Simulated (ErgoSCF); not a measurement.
**SnSe (SMILES [Se][Sn]): levels of theory compared**

Aim: a comparison of 3 runs (HF/STO-3G, HF/3-21G, B3LYP/STO-3G) of SnSe. 

Program for the calculation: ErgoSCF 3.8.

2 further runs of the same task are left out: 1 that didn't finish, 1 set aside as unsound or not needed.

## 1. The system as given

SnSe: 2 atoms, total charge 0, spin state singlet. As SMILES, `[Se][Sn]`. Geometry: a GFN2-xTB relaxation, a rough one for these elements and not checked as a minimum.

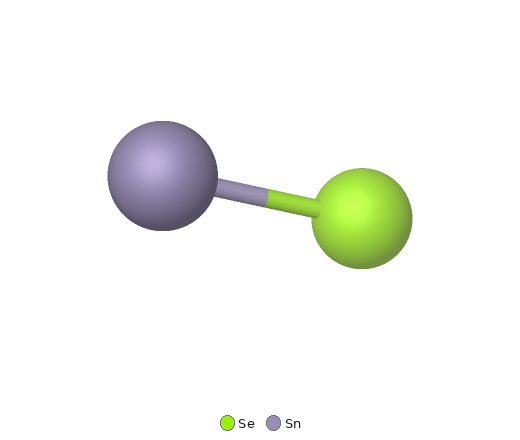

Viewed from a chosen angle; selenium green, tin purple.

## 2. A single-point energy at HF/STO-3G (run 1)

The input, geom.xyz:

```xyz
2

Se     0.000000     0.000000     0.000000
Sn     0.000000     0.000000     2.338340
```

The input, ergo.in:

```
# single point, SeSn
set_nthreads(1)
molecule "geom.xyz"
scf.output_mulliken_pop = 1
scf.max_number_of_iterations = 120
tmpdir = "."
spin_polarization = 0
basis = "STO-3G"
scf.use_diagonalization = 1
run "HF"
```

The basis set STO-3G is read from a file made from the Basis Set Exchange's data (not shown).

On the command line:

```sh
$ ergo ergo.in
```

Standard output:

```text
[...]
INSC SCF_general constructor, number of basis functions: 45
[...]
INSC Energy   1 =      -8781.72539584582
[...]
INDE E_LUMO =          0.15752299744
[...]
INSC Energy  11 =      -8336.86909737504  ( diff      0.000000000003638 )
[...]
RESC CONVERGED after  11 iterations.
RESC FINAL ENERGY:      -8336.86909737504
[...]
INSC SCF: dipole_moment_x [atomic units] =      -0.00000000
INSC SCF: dipole_moment_y [atomic units] =      -0.00000000
INSC SCF: dipole_moment_z [atomic units] =       1.43132054
[...]
```

Wall time 4.8 s (1 thread of Intel Xeon Platinum 8488C (Sapphire Rapids), shared host); peak memory 0.27 GiB.

## 3. A single-point energy at HF/3-21G (run 2)

The input, input.xyz:

```xyz
2

Se     0.000000     0.000000     0.000000
Sn     0.000000     0.000000     2.338340
```

The input, run.inp:

```
set_nthreads(1)
molecule "input.xyz"
scf.output_mulliken_pop = 1
scf.use_diagonalization = 1
tmpdir = "."
basis = "3-21G"
scf.max_number_of_iterations = 120
run "HF"
```

The basis set 3-21G is read from a file made from the Basis Set Exchange's data (not shown).

On the command line:

```sh
$ ergo run.inp
```

Standard output:

```text
[...]
INSC SCF_general constructor, number of basis functions: 53
[...]
INSC Energy   1 =      -7733.47895349958
[...]
INDE E_LUMO =         -0.00084307258
[...]
INSC Energy  14 =      -8384.79995999554  ( diff      0.000000000007276 )
[...]
RESC CONVERGED after  14 iterations.
RESC FINAL ENERGY:      -8384.79995999554
[...]
INSC SCF: dipole_moment_x [atomic units] =       0.00000000
INSC SCF: dipole_moment_y [atomic units] =       0.00000000
INSC SCF: dipole_moment_z [atomic units] =       1.49694635
[...]
```

Run time: 7.8 s. Hardware: 1 thread of Intel Xeon Platinum 8488C (Sapphire Rapids), shared host; peak memory 0.27 GiB.

## 4. A single-point energy at B3LYP/STO-3G (run 3)

The input, ergo.in:

```
# single point, SeSn
set_nthreads(1)
molecule_inline
Se     0.00000000     0.00000000     0.00000000
Sn     0.00000000     0.00000000     4.41882219
EOF
scf.max_number_of_iterations = 120
tmpdir = "."
scf.output_mulliken_pop = 1
XC.angint = 41
basis = "STO-3G"
scf.use_diagonalization = 1
XC.radint = 1e-11
XC.sparse_mode = 0
run "B3LYP-G"
```

The basis set STO-3G is read from a file made from the Basis Set Exchange's data (not shown).

On the command line:

```sh
$ ergo ergo.in
```

Standard output:

```text
[...]
INDF Weighted mixed functional:
[...]
INSC Energy   1 =      -8769.87208600171
[...]
INDE E_LUMO =          0.03207778669
[...]
INSC Energy  30 =      -8340.19924013738  ( diff     -0.000000000003638 )
[...]
RESC CONVERGED after  30 iterations.
RESC FINAL ENERGY:      -8340.19924013738
[...]
INSC SCF: dipole_moment_x [atomic units] =      -0.00000000
INSC SCF: dipole_moment_y [atomic units] =       0.00000000
INSC SCF: dipole_moment_z [atomic units] =       0.91558457
[...]
```

Wall time 20 s (1 thread of Intel Xeon Platinum 8488C (Sapphire Rapids), shared host); peak memory 0.27 GiB.

## 5. All runs side by side

```
run         level  integration grid  radint   energy (Eh)  dipole moment (D)  wall time
  1     HF/STO-3G                 –       –  -8336.869097               3.64      4.8 s
  2      HF/3-21G                 –       –  -8384.799960               3.80      7.8 s
  3  B3LYP/STO-3G             Turbo   1e-11  -8340.199240               2.33       20 s
```

## 6. Outcome

```
            quantity           value
 run 3: total energy  -8340.19924 Eh
run 3: dipole moment          2.33 D
```

In words: The dipole moment (its size) runs from 2.33 D (B3LYP/STO-3G) to 3.80 D (HF/3-21G). The two ends differ in method and basis. In runs 1, 3 the basis is minimal, so the values are rough. In runs 1, 2, 3 relativity is left out where basis or elements ask for it. All runs together took 32 s, the longest 20 s.
